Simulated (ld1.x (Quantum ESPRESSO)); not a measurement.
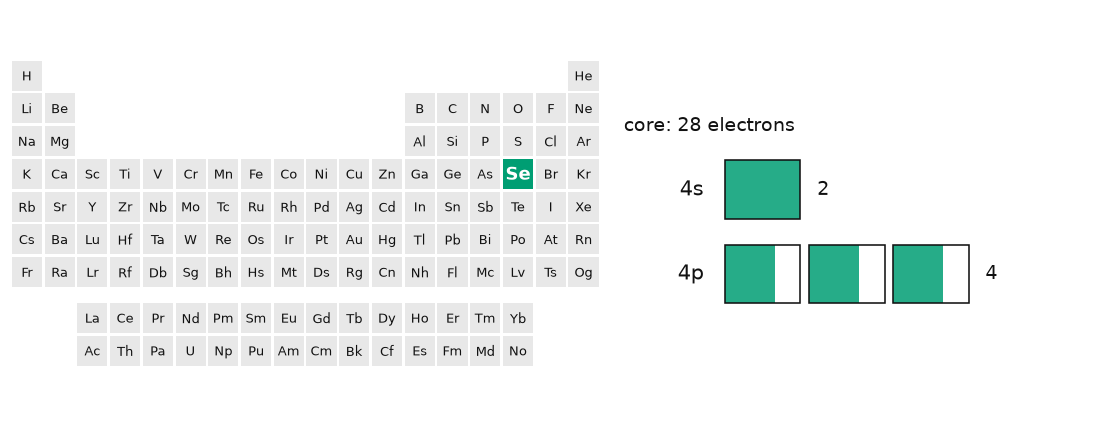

*Left, the place of selenium in the periodic table; right, the valence shells of the reference configuration: a box for each of the 2l + 1 orbitals, shaded by the share of the shell that is filled, with the electron count at the right.*

**Pseudopotential generation for Se (part 1 of 2)**

- system: selenium (Se, Z = 34), core [Ar] 3d10, reference valence 4s2 4p4, valence charge 6.
- method: RRKJ potential, BLYP, scalar-relativistic, made with ld1.x (Quantum ESPRESSO) 7.5

## The input
```
 &input
   title='Se', zed=34., rel=1, dft='BLYP', iswitch=3,
   config='[Ar] 3d10 4s2 4p4',
   nld=2, rlderiv=1.95, eminld=-3.0, emaxld=5.0, deld=0.02
 /
 &inputp
   pseudotype=2, tm=.false., lloc=-1, rcloc=1.25,
   nlcc=.true.,
   file_pseudopw='Se.UPF', file_wfcaegen='ae.wfc', file_wfcncgen='nc.wfc', file_beta='beta', file_chi='chi'
 /
2
4S  1  0   2.00   0.00  1.35  1.35  0.0
4P  2  1   4.00   0.00  1.80  1.80  0.0
 &test
   configts(1)='4s2 4p4'
 /
```

## Input of the test run
```
 &input
   title='Se', zed=34., rel=1, dft='BLYP', iswitch=2,
   config='[Ar] 3d10 4s2 4p4'
 /
 &test
   file_pseudo='Se.UPF', nconf=8,
   configts(1)='4s2 4p4',
   configts(2)='4s2 4p3',
   configts(3)='4s2 4p2',
   configts(4)='4s2 4p1',
   configts(5)='4s1 4p4',
   configts(6)='4s2 4p0',
   configts(7)='4s2 4p4.3',
   configts(8)='4s2 4p3.5'
 /
```

Hardware: 1 CPU thread, shared host.

Run as:
```bash
ld1.x < Se.in > Se.out
```

## The program's output
```
     Program LD1 v.7.5
     --------------------------- All-electron run ----------------------------

     Se
     scalar relativistic calculation

     atomic number is 34.00
     dft =BLYP   lsd =0 sic =0 latt =0  beta=0.20 tr2=1.0E-14
     Exchange-correlation= BLYP
                           (   1   3   1   3   0   0   0)
     mesh =1211 r(mesh) =  99.34906 a.u. xmin = -7.00 dx = 0.01250
     1 Ry =  13.60569312 eV, c = 137.03599908

     n l     nl                  e(Ry)          e(Ha)          e(eV)
     1 0     1S 1( 2.00)      -919.3310      -459.6655    -12508.1359
     2 0     2S 1( 2.00)      -118.1449       -59.0724     -1607.4429
     2 1     2P 1( 6.00)      -103.9357       -51.9679     -1414.1179
     3 0     3S 1( 2.00)       -15.6664        -7.8332      -213.1520
     3 1     3P 1( 6.00)       -11.2257        -5.6128      -152.7334
     3 2     3D 1(10.00)        -3.8955        -1.9477       -53.0007
     4 0     4S 1( 2.00)        -1.2637        -0.6319       -17.1938
     4 1     4P 1( 4.00)        -0.4681        -0.2341        -6.3689

     final scf error:  3.9E-15 reached in  24 iterations

     Etot =   -4860.784263 Ry,   -2430.392131 Ha,  -66134.339018 eV

     Ekin =    4960.333874 Ry,    2480.166937 Ha,   67488.780475 eV
     Encl =  -11717.264720 Ry,   -5858.632360 Ha, -159421.508023 eV
     Eh   =    2072.603806 Ry,    1036.301903 Ha,   28199.211351 eV
     Exc  =    -176.457223 Ry,     -88.228611 Ha,   -2400.822820 eV

     normalization and overlap integrals

     s(1S/1S) =  1.000000  <r> =   0.0441  <r2> =    0.0026  r(max) =   0.0287
     s(2S/2S) =  1.000000  <r> =   0.1960  <r2> =    0.0453  r(max) =   0.1651
     s(2P/2P) =  1.000000  <r> =   0.1711  <r2> =    0.0359  r(max) =   0.1318
     s(3S/3S) =  1.000000  <r> =   0.5742  <r2> =    0.3798  r(max) =   0.5021
     s(3P/3P) =  1.000000  <r> =   0.5898  <r2> =    0.4082  r(max) =   0.5021
     s(3D/3D) =  1.000000  <r> =   0.6310  <r2> =    0.4986  r(max) =   0.4544
     s(4S/4S) =  1.000000  <r> =   1.7898  <r2> =    3.6890  r(max) =   1.5085
     s(4P/4P) =  1.000000  <r> =   2.3115  <r2> =    6.3479  r(max) =   1.7970

     ------------------------ End of All-electron run ------------------------

     --------------------- Generating NC pseudopotential ---------------------

      Generating local potential from pseudized AE potential:
      Matching radius rcloc =   1.2500

      Local pseudo, rcloc= 1.251 Estimated cut-off energy=    15.72 Ry

      Computing core charge for nlcc:

       r > 1.15 : true rho core
       r < 1.15 : rho core = a sin(br)/r    a=   7.45  b=   2.35

      Integrated core pseudo-charge :   4.74

      Wfc   4S  rcut= 1.348  Estimated cut-off energy=       66.81 Ry
      This function has    0 nodes for 0 < r <    1.348

      Wfc   4P  rcut= 1.820  Estimated cut-off energy=       52.47 Ry
      This function has    0 nodes for 0 < r <    1.820

     ------------------- End of pseudopotential generation -------------------

     --------------------------- All-electron run ----------------------------

     Se
     scalar relativistic calculation

     atomic number is 34.00
     dft =BLYP   lsd =0 sic =0 latt =0  beta=0.20 tr2=1.0E-14
     Exchange-correlation= BLYP
                           (   1   3   1   3   0   0   0)
     mesh =1211 r(mesh) =  99.34906 a.u. xmin = -7.00 dx = 0.01250
     1 Ry =  13.60569312 eV, c = 137.03599908

     n l     nl                  e(Ry)          e(Ha)          e(eV)
     1 0     1S 1( 2.00)      -919.3310      -459.6655    -12508.1359
     2 0     2S 1( 2.00)      -118.1449       -59.0724     -1607.4429
     2 1     2P 1( 6.00)      -103.9357       -51.9679     -1414.1179
     3 0     3S 1( 2.00)       -15.6664        -7.8332      -213.1520
     3 1     3P 1( 6.00)       -11.2257        -5.6128      -152.7334
     3 2     3D 1(10.00)        -3.8955        -1.9477       -53.0007
     4 0     4S 1( 2.00)        -1.2637        -0.6319       -17.1938
     4 1     4P 1( 4.00)        -0.4681        -0.2341        -6.3689

     final scf error:  3.9E-15 reached in  24 iterations

     Etot =   -4860.784263 Ry,   -2430.392131 Ha,  -66134.339018 eV

     Ekin =    4960.333874 Ry,    2480.166937 Ha,   67488.780475 eV
     Encl =  -11717.264720 Ry,   -5858.632360 Ha, -159421.508023 eV
     Eh   =    2072.603806 Ry,    1036.301903 Ha,   28199.211351 eV
     Exc  =    -176.457223 Ry,     -88.228611 Ha,   -2400.822820 eV

     normalization and overlap integrals

     s(1S/1S) =  1.000000  <r> =   0.0441  <r2> =    0.0026  r(max) =   0.0287
     s(2S/2S) =  1.000000  <r> =   0.1960  <r2> =    0.0453  r(max) =   0.1651
     s(2P/2P) =  1.000000  <r> =   0.1711  <r2> =    0.0359  r(max) =   0.1318
     s(3S/3S) =  1.000000  <r> =   0.5742  <r2> =    0.3798  r(max) =   0.5021
     s(3P/3P) =  1.000000  <r> =   0.5898  <r2> =    0.4082  r(max) =   0.5021
     s(3D/3D) =  1.000000  <r> =   0.6310  <r2> =    0.4986  r(max) =   0.4544
     s(4S/4S) =  1.000000  <r> =   1.7898  <r2> =    3.6890  r(max) =   1.5085
     s(4P/4P) =  1.000000  <r> =   2.3115  <r2> =    6.3479  r(max) =   1.7970

     ------------------------ End of All-electron run ------------------------

     Computing logarithmic derivative in   1.94918
     Computing logarithmic derivative in   1.94918
     Computing the partial wave expansion
     R is outside the sphere for l=    0 j= 0.00
     R is outside the sphere for l=    1 j= 0.00

     ---------------------- Testing the pseudopotential ----------------------

     Se
     scalar relativistic calculation

     atomic number is 34.00   valence charge is  6.00
     dft =BLYP   lsd =0 sic =0 latt =0  beta=0.20 tr2=1.0E-14
     mesh =1211 r(mesh) =  99.34906 xmin = -7.00 dx = 0.01250

     n l     nl             e AE (Ry)        e PS (Ry)    De AE-PS (Ry)
     1 0     4S   1( 2.00)       -1.26372       -1.26373        0.00001
     2 1     4P   1( 4.00)       -0.46810       -0.46811        0.00000

     eps = 3.5E-15  iter =  4

     Etot =   -4860.784263 Ry,   -2430.392131 Ha,  -66134.339018 eV
     Etotps =   -25.267107 Ry,     -12.633554 Ha,    -343.776507 eV

     Ekin =       6.293198 Ry,       3.146599 Ha,      85.623323 eV
     Encl =     -39.748835 Ry,     -19.874417 Ha,    -540.810444 eV
     Ehrt =      15.270985 Ry,       7.635492 Ha,     207.772329 eV
     Ecxc =     -10.995644 Ry,      -5.497822 Ha,    -149.603358 eV
     (Ecc =      -6.419840 Ry,      -3.209920 Ha,     -87.346368 eV)
     Epseu=       3.913189 Ry,       1.956594 Ha,      53.241643 eV

     ---------------------- End of pseudopotential test ----------------------
```

## Output of the test run (extracts)
```
     ---------------------- Testing the pseudopotential ----------------------

     Se
     scalar relativistic calculation

     atomic number is 34.00   valence charge is  6.00
     dft =BLYP   lsd =0 sic =0 latt =0  beta=0.20 tr2=1.0E-14
     mesh =1211 r(mesh) =  99.34906 xmin = -7.00 dx = 0.01250

     n l     nl             e AE (Ry)        e PS (Ry)    De AE-PS (Ry)
     1 0     4S   1( 2.00)       -1.26372       -3.02910        1.76538  !
     2 1     4P   1( 4.00)       -0.46810       -0.87025        0.40215  !

     eps = 4.3E-16  iter = 42

     Etot =   -4860.784263 Ry,   -2430.392131 Ha,  -66134.339017 eV
     Etotps =   -15.959063 Ry,      -7.979531 Ha,    -217.134111 eV

     Ekin =      -9.539223 Ry,      -4.769612 Ha,    -129.787743 eV
     Encl =       0.000000 Ry,       0.000000 Ha,       0.000000 eV
     Ehrt =       0.000000 Ry,       0.000000 Ha,       0.000000 eV
     Ecxc =      -6.419840 Ry,      -3.209920 Ha,     -87.346368 eV
     (Ecc =      -6.419840 Ry,      -3.209920 Ha,     -87.346368 eV)

     ---------------------- End of pseudopotential test ----------------------

     ---------------------- Testing the pseudopotential ----------------------

     Se
     scalar relativistic calculation

     atomic number is 34.00   valence charge is  6.00
     dft =BLYP   lsd =0 sic =0 latt =0  beta=0.20 tr2=1.0E-14
     mesh =1211 r(mesh) =  99.34906 xmin = -7.00 dx = 0.01250

     n l     nl             e AE (Ry)        e PS (Ry)    De AE-PS (Ry)
     1 0     4S   1( 2.00)       -1.96697       -1.96457       -0.00240
     2 1     4P   1( 3.00)       -1.12265       -1.12118       -0.00147

     eps = 4.5E-15  iter =  9

     Etot =   -4859.997473 Ry,   -2429.998737 Ha,  -66123.634200 eV
     Etotps =   -24.480751 Ry,     -12.240375 Ha,    -333.077581 eV
     dEtot_ae =       0.786790 Ry
     dEtot_ps =      -8.521688 Ry,   Delta E=       9.308477 Ry

     Ekin =       5.645998 Ry,       2.822999 Ha,      76.817721 eV
     Encl =     -35.280048 Ry,     -17.640024 Ha,    -480.009510 eV
     Ehrt =      11.428359 Ry,       5.714179 Ha,     155.490739 eV
     Ecxc =     -10.439504 Ry,      -5.219752 Ha,    -142.036686 eV
     (Ecc =      -6.419840 Ry,      -3.209920 Ha,     -87.346368 eV)
     Epseu=       4.164445 Ry,       2.082222 Ha,      56.660155 eV

     ---------------------- End of pseudopotential test ----------------------

     ---------------------- Testing the pseudopotential ----------------------

     Se
     scalar relativistic calculation

     atomic number is 34.00   valence charge is  6.00
     dft =BLYP   lsd =0 sic =0 latt =0  beta=0.20 tr2=1.0E-14
     mesh =1211 r(mesh) =  99.34906 xmin = -7.00 dx = 0.01250

     n l     nl             e AE (Ry)        e PS (Ry)    De AE-PS (Ry)
     1 0     4S   1( 2.00)       -2.76139       -2.75198       -0.00942  !
     2 1     4P   1( 2.00)       -1.86527       -1.85832       -0.00695  !

     eps = 6.1E-15  iter = 18

     Etot =   -4858.510144 Ry,   -2429.255072 Ha,  -66103.398053 eV
     Etotps =   -22.996906 Ry,     -11.498453 Ha,    -312.888849 eV
     dEtot_ae =       2.274119 Ry
     dEtot_ps =      -7.037843 Ry,   Delta E=       9.311962 Ry

     Ekin =       4.624456 Ry,       2.312228 Ha,      62.918926 eV
     Encl =     -30.293557 Ry,     -15.146778 Ha,    -412.164834 eV
     Ehrt =       7.835045 Ry,       3.917522 Ha,     106.601213 eV
     Ecxc =      -9.812838 Ry,      -4.906419 Ha,    -133.510464 eV
     (Ecc =      -6.419840 Ry,      -3.209920 Ha,     -87.346368 eV)
     Epseu=       4.649988 Ry,       2.324994 Ha,      63.266311 eV

     ---------------------- End of pseudopotential test ----------------------

     ---------------------- Testing the pseudopotential ----------------------

     Se
     scalar relativistic calculation

     atomic number is 34.00   valence charge is  6.00
     dft =BLYP   lsd =0 sic =0 latt =0  beta=0.20 tr2=1.0E-14
     mesh =1211 r(mesh) =  99.34906 xmin = -7.00 dx = 0.01250

     n l     nl             e AE (Ry)        e PS (Ry)    De AE-PS (Ry)
     1 0     4S   1( 2.00)       -3.62590       -3.60047       -0.02543  !
     2 1     4P   1( 1.00)       -2.67695       -2.65608       -0.02087  !

     eps = 7.5E-15  iter =170

     Etot =   -4856.244555 Ry,   -2428.122277 Ha,  -66072.573142 eV
     Etotps =   -20.744012 Ry,     -10.372006 Ha,    -282.236658 eV
     dEtot_ae =       4.539708 Ry
     dEtot_ps =      -4.784949 Ry,   Delta E=       9.324657 Ry

     Ekin =       3.384007 Ry,       1.692004 Ha,      46.041764 eV
     Encl =     -25.107214 Ry,     -12.553607 Ha,    -341.601050 eV
     Ehrt =       4.763641 Ry,       2.381821 Ha,      64.812643 eV
     Ecxc =      -9.168092 Ry,      -4.584046 Ha,    -124.738246 eV
     (Ecc =      -6.419840 Ry,      -3.209920 Ha,     -87.346368 eV)
     Epseu=       5.383646 Ry,       2.691823 Ha,      73.248232 eV

     ---------------------- End of pseudopotential test ----------------------

     ---------------------- Testing the pseudopotential ----------------------

     Se
     scalar relativistic calculation

     atomic number is 34.00   valence charge is  6.00
     dft =BLYP   lsd =0 sic =0 latt =0  beta=0.20 tr2=1.0E-14
     mesh =1211 r(mesh) =  99.34906 xmin = -7.00 dx = 0.01250

     n l     nl             e AE (Ry)        e PS (Ry)    De AE-PS (Ry)
     1 0     4S   1( 1.00)       -2.03028       -2.02844       -0.00184
     2 1     4P   1( 4.00)       -1.17206       -1.16978       -0.00227

     eps = 8.4E-15  iter = 23

     Etot =   -4859.146169 Ry,   -2429.573084 Ha,  -66112.051613 eV
     Etotps =   -23.629831 Ry,     -11.814916 Ha,    -321.500234 eV
     dEtot_ae =       1.638094 Ry
     dEtot_ps =      -7.670769 Ry,   Delta E=       9.308863 Ry

     Ekin =       6.149235 Ry,       3.074617 Ha,      83.664598 eV
     Encl =     -34.496443 Ry,     -17.248221 Ha,    -469.348016 eV
     Ehrt =      11.155551 Ry,       5.577775 Ha,     151.779000 eV
     Ecxc =     -10.316874 Ry,      -5.158437 Ha,    -140.368216 eV
     (Ecc =      -6.419840 Ry,      -3.209920 Ha,     -87.346368 eV)
     Epseu=       3.878700 Ry,       1.939350 Ha,      52.772400 eV

     ---------------------- End of pseudopotential test ----------------------
```

(Continued in part 2.) Outcome of the run: generated.

The calculation behind this took 1.9 s of wall time on one thread (processor not recorded).
